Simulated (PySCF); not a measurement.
# C₂H₄ClGeN: core binding energies at several levels of theory

How much do the core binding energies of C₂H₄ClGeN (`N#C[CH2][GeH2][Cl]`) depend on the level of theory, and what does each level cost?

The runs use PySCF 2.14.0, with density-fitted response routines of our own; the level of theory stands in each step. All values are computed, except where a source is named. Atoms count from 0, in the outputs and in this text.

## (1) The molecule as given

9 atoms, charge 0, multiplicity 1; geometry from: GFN2-xTB. The atoms were then displaced at random by about 0.01 Å, so the start is not that level's minimum.

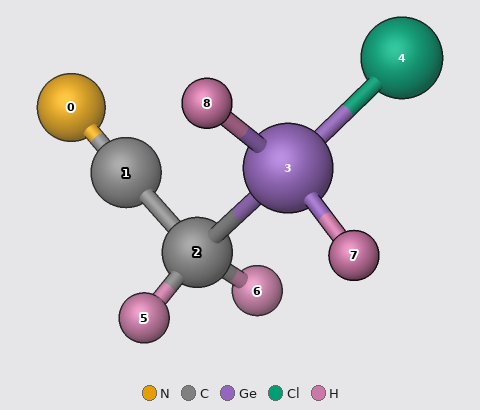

The starting geometry (nitrogen amber, carbon grey, germanium purple, chlorine teal, hydrogen pink), atoms numbered.

## (2) Relaxing the molecule at PBE0-D3(BJ)/def2-SVP

What the job is given:

```
{"job": {"xc": "PBE0", "basis": "def2-SVP", "d3": "d3bj", "grid": 1, "shake": 0.01, "kind": "geom"}, "charge": 0, "multiplicity": 1}
N     -1.511690     2.195130    -0.176890
C     -1.262530     1.110810    -0.082010
C     -0.894130    -0.258800     0.046340
Ge     1.159940    -0.400890     0.126790
Cl     1.902040     0.166730    -1.732850
H     -1.320610    -0.660050     0.962250
H     -1.237590    -0.822690    -0.802470
H      1.525440    -1.836920     0.397650
H      1.696930     0.489520     1.227460
```

Launch:

```sh
> OMP_NUM_THREADS=1 python probes_run.py task.json out
```

This one command runs all jobs of the session in turn.

The program printed:

```text
step   0  E = -2669.51795702  max force = 0.114839
step   1  E = -2669.52688748  max force = 0.011731
step   2  E = -2669.52775587  max force = 0.004202
step   3  E = -2669.52785560  max force = 0.001043
step   4  E = -2669.52786349  max force = 0.000637
step   5  E = -2669.52786452  max force = 0.000327
optimisation converged
```

Wall time 32 s (1 thread of Arm Neoverse V1, shared host); peak memory 0.48 GiB.

Relaxation path:

```
step  energy from step 0 (eV)  largest force component (eV/Å)
   0                   0.0000                          5.9053
   1                  -0.2430                          0.6032
   2                  -0.2666                          0.2161
   3                  -0.2694                          0.0536
   4                  -0.2696                          0.0328
   5                  -0.2696                          0.0168
```

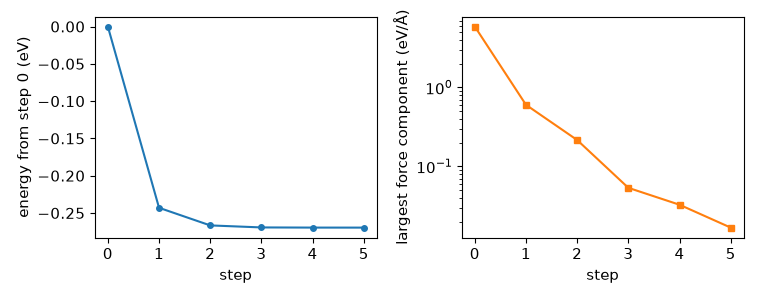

Energy and largest force along the relaxation.

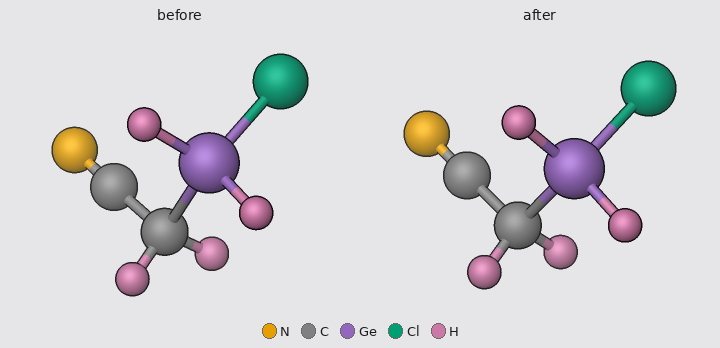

Before and after, at one scale.

Close pairs (by a distance rule), those that changed most:

```
   bond  before (Å)  after (Å)  change (Å)
 C2–Ge3       2.061      1.972      -0.089
Ge3–Cl4       2.081      2.153      +0.072
  N0–C1       1.117      1.158      +0.041
 Ge3–H7       1.506      1.535      +0.028
  C2–H6       1.075      1.101      +0.026
  C1–C2       1.424      1.446      +0.022
 Ge3–H8       1.514      1.532      +0.018
  C2–H5       1.087      1.102      +0.015
```

The next job starts from the end point, and lists it.

```
                         at the end point                value
  point group (found at 0.08 Å tolerance)                   C1
rotational constants (GHz, main isotopes)  3.696, 1.692, 1.268
                        dipole moment (D)                 4.55
```

## (3) Core-electron binding energies: SCAN, X2C

What the job is given:

```
{"job": {"kind": "xps"}, "charge": 0, "multiplicity": 1}
N     -0.980817     2.600123    -1.425694
C     -0.798492     1.459827    -1.338384
C     -0.526789     0.043476    -1.227018
Ge     1.406112    -0.341452    -1.292002
Cl     2.065777     0.224776    -3.261592
H     -0.932792    -0.346970    -0.279898
H     -1.007987    -0.500891    -2.054305
H      1.626286    -1.851255    -1.125485
H      2.170388     0.501798    -0.266652
```

With the program's defaults for keys left out, this is: delta-SCF UKS SCAN, pcX-2 on the ionised atom, pcseg-1 elsewhere, spin-free X2C.

The program printed:

```text
ground state, core basis on atom 0 (N), 138 functions
  cycle   1  E = -2688.76493235  |g| = 5.12e-01
  cycle   2  E = -2688.49547654  |g| = 1.16e+00
  cycle   3  E = -2688.81818436  |g| = 2.72e-01
  cycle   4  E = -2688.83538688  |g| = 4.11e-02
  cycle   5  E = -2688.83584366  |g| = 1.49e-02
  cycle   6  E = -2688.83589630  |g| = 5.87e-03
  cycle   7  E = -2688.83590747  |g| = 2.14e-03
  cycle   8  E = -2688.83590564  |g| = 4.55e-04
  E(ground) = -2688.97577440 Eh
hole in N 1s of atom 0
  cycle   1  E = -2673.24477731  |g| = 1.84e+00
  cycle   2  E = -2668.73520827  |g| = 2.87e+00
  cycle   3  E = -2673.29739570  |g| = 9.55e-01
  cycle   4  E = -2673.68700167  |g| = 8.07e-01
  cycle   5  E = -2673.90357678  |g| = 3.27e-01
  cycle   6  E = -2673.94850146  |g| = 5.21e-02
  cycle   7  E = -2673.95033067  |g| = 2.05e-02
  cycle   8  E = -2673.95068456  |g| = 8.74e-03
  cycle   9  E = -2673.95076537  |g| = 5.83e-03
  cycle  10  E = -2673.95080653  |g| = 3.16e-03
  cycle  11  E = -2673.95081860  |g| = 2.03e-03
  cycle  12  E = -2673.95082405  |g| = 5.95e-04
  cycle  13  E = -2673.95082336  |g| = 2.22e-04
  E(ion) = -2674.09009288 Eh   <S^2> = 0.8076   hole on atom = 1.000   binding energy = 405.060 eV
ground state, core basis on atom 1 (C), 138 functions
  cycle   1  E = -2688.82645704  |g| = 5.78e-02
  cycle   2  E = -2688.82616391  |g| = 4.04e-02
  cycle   3  E = -2688.82565190  |g| = 6.23e-02
  cycle   4  E = -2688.82651347  |g| = 7.88e-03
  cycle   5  E = -2688.82652708  |g| = 4.52e-04
  E(ground) = -2688.96978916 Eh
hole in C 1s of atom 1
  cycle   1  E = -2677.53472174  |g| = 1.50e+00
  cycle   2  E = -2671.29566446  |g| = 2.80e+00
  cycle   3  E = -2673.65740718  |g| = 1.78e+00
  cycle   4  E = -2677.49143870  |g| = 1.10e+00
  cycle   5  E = -2678.04025519  |g| = 2.26e-01
  cycle   6  E = -2678.06025203  |g| = 1.84e-01
  cycle   7  E = -2678.07813283  |g| = 6.33e-02
  cycle   8  E = -2678.07995324  |g| = 1.70e-02
  cycle   9  E = -2678.08015967  |g| = 7.41e-03
  cycle  10  E = -2678.08023967  |g| = 3.52e-03
  cycle  11  E = -2678.08027982  |g| = 2.82e-03
  cycle  12  E = -2678.08029264  |g| = 1.37e-03
  cycle  13  E = -2678.08029572  |g| = 5.65e-04
  cycle  14  E = -2678.08029522  |g| = 1.73e-04
  E(ion) = -2678.22134319 Eh   <S^2> = 0.8190   hole on atom = 1.000   binding energy = 292.480 eV
ground state, core basis on atom 2 (C), 138 functions
  cycle   1  E = -2688.82317961  |g| = 6.05e-02
  cycle   2  E = -2688.82239150  |g| = 6.38e-02
  cycle   3  E = -2688.82247777  |g| = 6.03e-02
  cycle   4  E = -2688.82329727  |g| = 9.08e-03
  cycle   5  E = -2688.82331793  |g| = 6.54e-04
  cycle   6  E = -2688.82331744  |g| = 1.69e-04
  E(ground) = -2688.96451458 Eh
hole in C 1s of atom 2
  cycle   1  E = -2677.50804759  |g| = 1.51e+00
  cycle   2  E = -2676.10810274  |g| = 2.24e+00
  cycle   3  E = -2677.66885759  |g| = 9.35e-01
  cycle   4  E = -2677.91784776  |g| = 5.97e-01
  cycle   5  E = -2678.07673344  |g| = 1.17e-01
  cycle   6  E = -2678.08203517  |g| = 5.03e-02
  cycle   7  E = -2678.08361705  |g| = 1.08e-02
  cycle   8  E = -2678.08370393  |g| = 4.09e-03
  cycle   9  E = -2678.08372009  |g| = 1.89e-03
  cycle  10  E = -2678.08372855  |g| = 1.08e-03
  cycle  11  E = -2678.08373322  |g| = 5.67e-04
  cycle  12  E = -2678.08373234  |g| = 2.98e-04
  E(ion) = -2678.22341333 Eh   <S^2> = 0.7699   hole on atom = 1.000   binding energy = 292.280 eV
ground state, core basis on atom 4 (Cl), 149 functions
  cycle   1  E = -2689.00658615  |g| = 4.85e-01
  cycle   2  E = -2689.00673280  |g| = 4.43e-02
  cycle   3  E = -2689.00668315  |g| = 3.45e-02
  cycle   4  E = -2689.00690828  |g| = 1.17e-02
  cycle   5  E = -2689.00692861  |g| = 7.90e-03
  cycle   6  E = -2689.00694327  |g| = 1.05e-03
  cycle   7  E = -2689.00694554  |g| = 2.01e-04
  E(ground) = -2689.13206026 Eh
hole in Cl 1s of atom 4
  cycle   1  E = -2583.80182271  |g| = 5.47e+00
  cycle   2  E = -2584.31544305  |g| = 2.13e+00
  cycle   3  E = -2584.79786564  |g| = 7.32e-01
  cycle   4  E = -2584.96551585  |g| = 4.22e-01
  cycle   5  E = -2585.00061415  |g| = 3.26e-01
  cycle   6  E = -2585.04955854  |g| = 4.84e-02
  cycle   7  E = -2585.05045573  |g| = 2.36e-02
  cycle   8  E = -2585.05074241  |g| = 4.55e-03
  cycle   9  E = -2585.05075520  |g| = 1.46e-03
  cycle  10  E = -2585.05075583  |g| = 3.22e-04
  E(ion) = -2585.18447765 Eh   <S^2> = 0.7521   hole on atom = 1.000   binding energy = 2828.558 eV
hole in Cl 2p of atom 4
  cycle   1  E = -2680.93805357  |g| = 1.70e+00
  cycle   2  E = -2680.97783827  |g| = 1.22e+00
  cycle   3  E = -2681.36951426  |g| = 2.57e-01
  cycle   4  E = -2681.37397130  |g| = 2.63e-01
  cycle   5  E = -2681.39946470  |g| = 1.20e-01
  cycle   6  E = -2681.40629406  |g| = 2.57e-02
  cycle   7  E = -2681.40663407  |g| = 5.74e-03
  cycle   8  E = -2681.40665013  |g| = 1.29e-03
  cycle   9  E = -2681.40664975  |g| = 3.54e-04
  E(ion) = -2681.54114949 Eh   <S^2> = 0.7520   hole on atom = 1.001   binding energy = 206.559 eV
  2p3/2 = 205.973 eV   2p1/2 = 207.627 eV
```

Run time: 25 s. Hardware: 1 thread of Arm Neoverse V1, shared host; peak memory 0.48 GiB.

The holes in one table. −ε is the ground-state orbital energy:

```
       hole  stands for                           environment  ΔSCF (eV; 2p as the shell's mean)  −ε (eV)   ⟨S²⟩
  N1s on N0          N0                      nitrile nitrogen                             405.06    386.1  0.808
  C1s on C1          C1                        nitrile carbon                             292.48    274.9  0.819
  C1s on C2          C2  sp3 CH2 bonded to Ge, α to a nitrile                             292.28    275.6  0.770
Cl1s on Cl4         Cl4                 chlorine bonded to Ge                            2828.56   2763.7  0.752
Cl2p on Cl4         Cl4                 chlorine bonded to Ge                             206.52    193.5  0.752
```

With the spin-orbit splitting: Cl4 2p3/2 205.97, 2p1/2 207.63 eV. The table gives each 2p level as the mean over the whole 2p shell (two parts 2p3/2, one part 2p1/2), which differs a little from the single hole in the log.

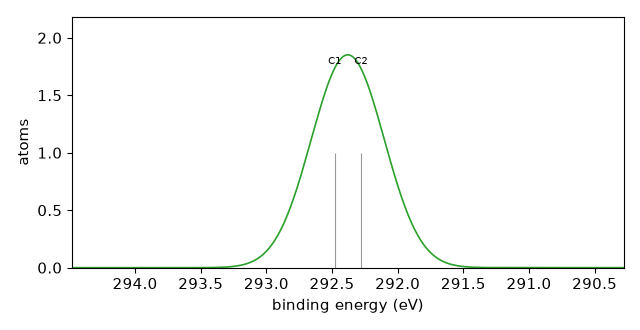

The C1s photoelectron lines, weighted by the number of atoms. Lines are broadened to a width of 0.60 eV (Gaussian).

## (4) Core holes by ΔSCF: B3LYP, X2C

Same as in step 3 but for these lines:

```diff
@@ -1,2 +1,2 @@
-{"job": {"kind": "xps"}, "charge": 0, "multiplicity": 1}
+{"job": {"kind": "xps", "xc": "B3LYP"}, "charge": 0, "multiplicity": 1}
 N     -0.980817     2.600123    -1.425694
```

Method: delta-SCF UKS B3LYP, pcX-2 on the ionised atom, pcseg-1 elsewhere, spin-free X2C.

The program printed:

```text
ground state, core basis on atom 0 (N), 138 functions
  cycle   1  E = -2688.87922594  |g| = 5.41e-01
  cycle   2  E = -2688.61132311  |g| = 1.19e+00
  cycle   3  E = -2688.95258263  |g| = 1.70e-01
  cycle   4  E = -2688.95958909  |g| = 3.93e-02
  cycle   5  E = -2688.95998578  |g| = 7.10e-03
  cycle   6  E = -2688.96000063  |g| = 1.71e-03
  cycle   7  E = -2688.96000349  |g| = 5.41e-04
  cycle   8  E = -2688.96000110  |g| = 1.57e-04
  E(ground) = -2688.96389844 Eh
hole in N 1s of atom 0
  cycle   1  E = -2673.37536840  |g| = 1.85e+00
  cycle   2  E = -2670.10994809  |g| = 2.72e+00
  cycle   3  E = -2673.69259772  |g| = 7.33e-01
  cycle   4  E = -2673.93829424  |g| = 5.75e-01
  cycle   5  E = -2674.05019778  |g| = 2.30e-01
  cycle   6  E = -2674.07012487  |g| = 3.44e-02
  cycle   7  E = -2674.07083465  |g| = 1.15e-02
  cycle   8  E = -2674.07093308  |g| = 3.90e-03
  cycle   9  E = -2674.07094606  |g| = 1.94e-03
  cycle  10  E = -2674.07095351  |g| = 7.84e-04
  cycle  11  E = -2674.07095345  |g| = 3.80e-04
  E(ion) = -2674.07486285 Eh   <S^2> = 0.7745   hole on atom = 1.000   binding energy = 405.151 eV
ground state, core basis on atom 1 (C), 138 functions
  cycle   1  E = -2688.95272259  |g| = 5.46e-02
  cycle   2  E = -2688.95119474  |g| = 9.19e-02
  cycle   3  E = -2688.95286931  |g| = 2.48e-02
  cycle   4  E = -2688.95299890  |g| = 3.76e-03
  cycle   5  E = -2688.95300255  |g| = 3.09e-04
  E(ground) = -2688.95680311 Eh
hole in C 1s of atom 1
  cycle   1  E = -2677.66201810  |g| = 1.51e+00
  cycle   2  E = -2671.86736963  |g| = 2.87e+00
  cycle   3  E = -2677.46499959  |g| = 1.05e+00
  cycle   4  E = -2677.96620734  |g| = 7.57e-01
  cycle   5  E = -2678.16708601  |g| = 2.46e-01
  cycle   6  E = -2678.19114112  |g| = 1.00e-01
  cycle   7  E = -2678.19695445  |g| = 1.83e-02
  cycle   8  E = -2678.19718578  |g| = 6.18e-03
  cycle   9  E = -2678.19723964  |g| = 3.10e-03
  cycle  10  E = -2678.19727007  |g| = 1.90e-03
  cycle  11  E = -2678.19728292  |g| = 8.82e-04
  cycle  12  E = -2678.19728395  |g| = 3.17e-04
  E(ion) = -2678.20112533 Eh   <S^2> = 0.7810   hole on atom = 1.000   binding energy = 292.677 eV
ground state, core basis on atom 2 (C), 138 functions
  cycle   1  E = -2688.94821786  |g| = 4.29e-02
  cycle   2  E = -2688.94818852  |g| = 1.95e-02
  cycle   3  E = -2688.94822722  |g| = 1.48e-02
  cycle   4  E = -2688.94828127  |g| = 9.57e-04
  cycle   5  E = -2688.94828094  |g| = 5.63e-04
  cycle   6  E = -2688.94827906  |g| = 1.02e-04
  E(ground) = -2688.95210850 Eh
hole in C 1s of atom 2
  cycle   1  E = -2677.63846721  |g| = 1.52e+00
  cycle   2  E = -2676.70955606  |g| = 2.00e+00
  cycle   3  E = -2677.98240730  |g| = 7.12e-01
  cycle   4  E = -2678.09074970  |g| = 5.13e-01
  cycle   5  E = -2678.20455962  |g| = 6.58e-02
  cycle   6  E = -2678.20635580  |g| = 2.42e-02
  cycle   7  E = -2678.20671507  |g| = 4.79e-03
  cycle   8  E = -2678.20672944  |g| = 1.52e-03
  cycle   9  E = -2678.20673082  |g| = 4.61e-04
  E(ion) = -2678.21064339 Eh   <S^2> = 0.7599   hole on atom = 1.000   binding energy = 292.290 eV
ground state, core basis on atom 4 (Cl), 149 functions
  cycle   1  E = -2689.13132421  |g| = 2.63e-01
  cycle   2  E = -2689.13142677  |g| = 4.38e-02
  cycle   3  E = -2689.13135959  |g| = 3.64e-02
  cycle   4  E = -2689.13156283  |g| = 1.96e-02
  cycle   5  E = -2689.13164249  |g| = 4.52e-03
  cycle   6  E = -2689.13164889  |g| = 5.72e-04
  cycle   7  E = -2689.13164893  |g| = 5.18e-05
  E(ground) = -2689.13560451 Eh
hole in Cl 1s of atom 4
  cycle   1  E = -2584.02093033  |g| = 5.52e+00
  cycle   2  E = -2584.66984853  |g| = 2.08e+00
  cycle   3  E = -2585.15455423  |g| = 5.65e-01
  cycle   4  E = -2585.25580736  |g| = 1.99e-01
  cycle   5  E = -2585.26472981  |g| = 1.46e-01
  cycle   6  E = -2585.27365351  |g| = 2.53e-02
  cycle   7  E = -2585.27395165  |g| = 6.15e-03
  cycle   8  E = -2585.27397091  |g| = 9.69e-04
  cycle   9  E = -2585.27397023  |g| = 1.48e-04
  E(ion) = -2585.27785003 Eh   <S^2> = 0.7512   hole on atom = 1.000   binding energy = 2826.113 eV
hole in Cl 2p of atom 4
  cycle   1  E = -2681.08716298  |g| = 1.66e+00
  cycle   2  E = -2681.22383687  |g| = 1.15e+00
  cycle   3  E = -2681.54566230  |g| = 1.29e-01
  cycle   4  E = -2681.54738696  |g| = 1.26e-01
  cycle   5  E = -2681.55316362  |g| = 5.32e-02
  cycle   6  E = -2681.55443437  |g| = 1.08e-02
  cycle   7  E = -2681.55449172  |g| = 8.80e-04
  cycle   8  E = -2681.55449354  |g| = 2.85e-04
  E(ion) = -2681.55832097 Eh   <S^2> = 0.7522   hole on atom = 1.001   binding energy = 206.188 eV
  2p3/2 = 205.528 eV   2p1/2 = 207.179 eV
```

It took 37 s on 1 thread of Arm Neoverse V1, shared host; peak memory 0.55 GiB.

The holes in one table. −ε is the ground-state orbital energy:

```
       hole  stands for                           environment  ΔSCF (eV; 2p as the shell's mean)  −ε (eV)   ⟨S²⟩
  N1s on N0          N0                      nitrile nitrogen                             405.15    389.9  0.774
  C1s on C1          C1                        nitrile carbon                             292.68    278.3  0.781
  C1s on C2          C2  sp3 CH2 bonded to Ge, α to a nitrile                             292.29    278.8  0.760
Cl1s on Cl4         Cl4                 chlorine bonded to Ge                            2826.11   2772.1  0.751
Cl2p on Cl4         Cl4                 chlorine bonded to Ge                             206.08    196.2  0.752
```

With the spin-orbit splitting: Cl4 2p3/2 205.53, 2p1/2 207.18 eV. The table gives each 2p level as the mean over the whole 2p shell (two parts 2p3/2, one part 2p1/2), which differs a little from the single hole in the log.

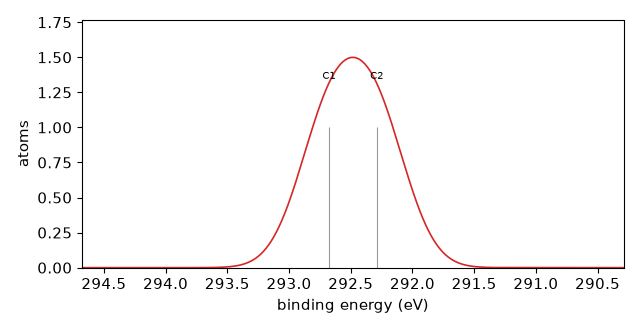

The C1s photoelectron lines, weighted by the number of atoms. Lines are broadened to a width of 0.60 eV (Gaussian).

## (5) Core holes by ΔSCF: PBE0, X2C

Same as in step 4 but for these lines:

```diff
@@ -1,2 +1,2 @@
-{"job": {"kind": "xps", "xc": "B3LYP"}, "charge": 0, "multiplicity": 1}
+{"job": {"kind": "xps", "xc": "PBE0"}, "charge": 0, "multiplicity": 1}
 N     -0.980817     2.600123    -1.425694
```

With the program's defaults for keys left out, this is: delta-SCF UKS PBE0, pcX-2 on the ionised atom, pcseg-1 elsewhere, spin-free X2C.

The program printed:

```text
ground state, core basis on atom 0 (N), 138 functions
  cycle   1  E = -2688.23994079  |g| = 5.06e-01
  cycle   2  E = -2688.03564394  |g| = 1.07e+00
  cycle   3  E = -2688.30780679  |g| = 1.35e-01
  cycle   4  E = -2688.31230668  |g| = 3.71e-02
  cycle   5  E = -2688.31265838  |g| = 5.20e-03
  cycle   6  E = -2688.31266355  |g| = 1.54e-03
  cycle   7  E = -2688.31266437  |g| = 4.25e-04
  E(ground) = -2688.31598935 Eh
hole in N 1s of atom 0
  cycle   1  E = -2672.74536945  |g| = 1.85e+00
  cycle   2  E = -2670.32366970  |g| = 2.52e+00
  cycle   3  E = -2673.18243190  |g| = 6.08e-01
  cycle   4  E = -2673.37113840  |g| = 4.12e-01
  cycle   5  E = -2673.42889910  |g| = 1.90e-01
  cycle   6  E = -2673.44234337  |g| = 2.42e-02
  cycle   7  E = -2673.44272642  |g| = 9.17e-03
  cycle   8  E = -2673.44280860  |g| = 3.89e-03
  cycle   9  E = -2673.44283334  |g| = 2.36e-03
  cycle  10  E = -2673.44284664  |g| = 7.73e-04
  cycle  11  E = -2673.44284687  |g| = 2.55e-04
  E(ion) = -2673.44617489 Eh   <S^2> = 0.7831   hole on atom = 1.000   binding energy = 404.628 eV
ground state, core basis on atom 1 (C), 138 functions
  cycle   1  E = -2688.30540995  |g| = 6.96e-02
  cycle   2  E = -2688.30389670  |g| = 9.28e-02
  cycle   3  E = -2688.30543743  |g| = 3.75e-02
  cycle   4  E = -2688.30574080  |g| = 2.62e-03
  cycle   5  E = -2688.30574185  |g| = 2.20e-04
  E(ground) = -2688.30900198 Eh
hole in C 1s of atom 1
  cycle   1  E = -2677.03561733  |g| = 1.51e+00
  cycle   2  E = -2672.52497197  |g| = 2.81e+00
  cycle   3  E = -2677.04892036  |g| = 9.02e-01
  cycle   4  E = -2677.35298448  |g| = 7.39e-01
  cycle   5  E = -2677.54919166  |g| = 2.02e-01
  cycle   6  E = -2677.56708340  |g| = 7.28e-02
  cycle   7  E = -2677.57022403  |g| = 1.64e-02
  cycle   8  E = -2677.57046946  |g| = 6.49e-03
  cycle   9  E = -2677.57056781  |g| = 4.17e-03
  cycle  10  E = -2677.57064832  |g| = 1.88e-03
  cycle  11  E = -2677.57065989  |g| = 7.51e-04
  cycle  12  E = -2677.57066153  |g| = 2.75e-04
  E(ion) = -2677.57394606 Eh   <S^2> = 0.7975   hole on atom = 1.000   binding energy = 292.116 eV
ground state, core basis on atom 2 (C), 138 functions
  cycle   1  E = -2688.30139912  |g| = 5.89e-02
  cycle   2  E = -2688.30138299  |g| = 1.81e-02
  cycle   3  E = -2688.30138798  |g| = 1.78e-02
  cycle   4  E = -2688.30145485  |g| = 4.84e-03
  cycle   5  E = -2688.30146037  |g| = 4.49e-04
  E(ground) = -2688.30474528 Eh
hole in C 1s of atom 2
  cycle   1  E = -2677.01035291  |g| = 1.52e+00
  cycle   2  E = -2676.29873561  |g| = 1.84e+00
  cycle   3  E = -2677.39101855  |g| = 6.50e-01
  cycle   4  E = -2677.48838341  |g| = 4.52e-01
  cycle   5  E = -2677.57649424  |g| = 5.33e-02
  cycle   6  E = -2677.57770312  |g| = 1.78e-02
  cycle   7  E = -2677.57789678  |g| = 3.86e-03
  cycle   8  E = -2677.57790674  |g| = 1.46e-03
  cycle   9  E = -2677.57790902  |g| = 5.23e-04
  cycle  10  E = -2677.57790950  |g| = 2.19e-04
  E(ion) = -2677.58124834 Eh   <S^2> = 0.7632   hole on atom = 1.000   binding energy = 291.801 eV
ground state, core basis on atom 4 (Cl), 149 functions
  cycle   1  E = -2688.48498891  |g| = 3.24e-01
  cycle   2  E = -2688.48505926  |g| = 3.86e-02
  cycle   3  E = -2688.48490785  |g| = 4.06e-02
  cycle   4  E = -2688.48521863  |g| = 1.84e-02
  cycle   5  E = -2688.48528947  |g| = 3.40e-03
  cycle   6  E = -2688.48529104  |g| = 3.82e-04
  E(ground) = -2688.48849177 Eh
hole in Cl 1s of atom 4
  cycle   1  E = -2583.39572541  |g| = 5.51e+00
  cycle   2  E = -2584.13283084  |g| = 1.96e+00
  cycle   3  E = -2584.56821355  |g| = 4.75e-01
  cycle   4  E = -2584.63919007  |g| = 1.53e-01
  cycle   5  E = -2584.64561438  |g| = 1.01e-01
  cycle   6  E = -2584.64976869  |g| = 1.95e-02
  cycle   7  E = -2584.64994552  |g| = 4.40e-03
  cycle   8  E = -2584.64995451  |g| = 7.01e-04
  cycle   9  E = -2584.64995534  |g| = 1.14e-04
  E(ion) = -2584.65307974 Eh   <S^2> = 0.7512   hole on atom = 1.000   binding energy = 2825.505 eV
hole in Cl 2p of atom 4
  cycle   1  E = -2680.44681289  |g| = 1.66e+00
  cycle   2  E = -2680.63722737  |g| = 1.07e+00
  cycle   3  E = -2680.90886163  |g| = 1.04e-01
  cycle   4  E = -2680.91045556  |g| = 9.68e-02
  cycle   5  E = -2680.91388854  |g| = 4.12e-02
  cycle   6  E = -2680.91464682  |g| = 8.05e-03
  cycle   7  E = -2680.91467708  |g| = 7.82e-04
  cycle   8  E = -2680.91467945  |g| = 2.66e-04
  E(ion) = -2680.91775068 Eh   <S^2> = 0.7526   hole on atom = 1.001   binding energy = 206.010 eV
  2p3/2 = 205.353 eV   2p1/2 = 207.000 eV
```

It took 36 s on 1 thread of Arm Neoverse V1, shared host; peak memory 0.58 GiB.

Binding energies by hole, beside the orbital energy of the ground state; the difference holds orbital relaxation and, for a density functional, its self-interaction error:

```
       hole  stands for                           environment  ΔSCF (eV; 2p as the shell's mean)  −ε (eV)   ⟨S²⟩
  N1s on N0          N0                      nitrile nitrogen                             404.63    391.7  0.783
  C1s on C1          C1                        nitrile carbon                             292.12    279.7  0.798
  C1s on C2          C2  sp3 CH2 bonded to Ge, α to a nitrile                             291.80    280.3  0.763
Cl1s on Cl4         Cl4                 chlorine bonded to Ge                            2825.51   2777.1  0.751
Cl2p on Cl4         Cl4                 chlorine bonded to Ge                             205.90    197.5  0.753
```

With the spin-orbit splitting: Cl4 2p3/2 205.35, 2p1/2 207.00 eV. The table gives each 2p level as the mean over the whole 2p shell (two parts 2p3/2, one part 2p1/2), which differs a little from the single hole in the log.

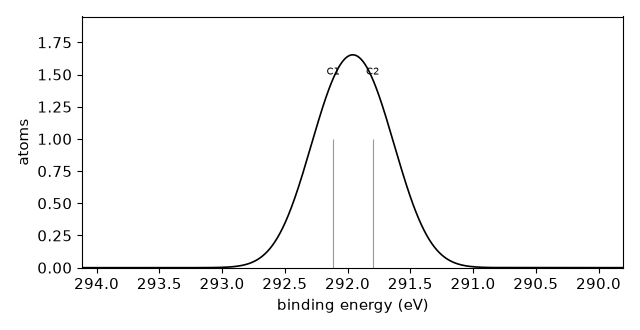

The C1s photoelectron lines, weighted by the number of atoms. Lines are broadened to a width of 0.60 eV (Gaussian).

[end of part 1 of 3]
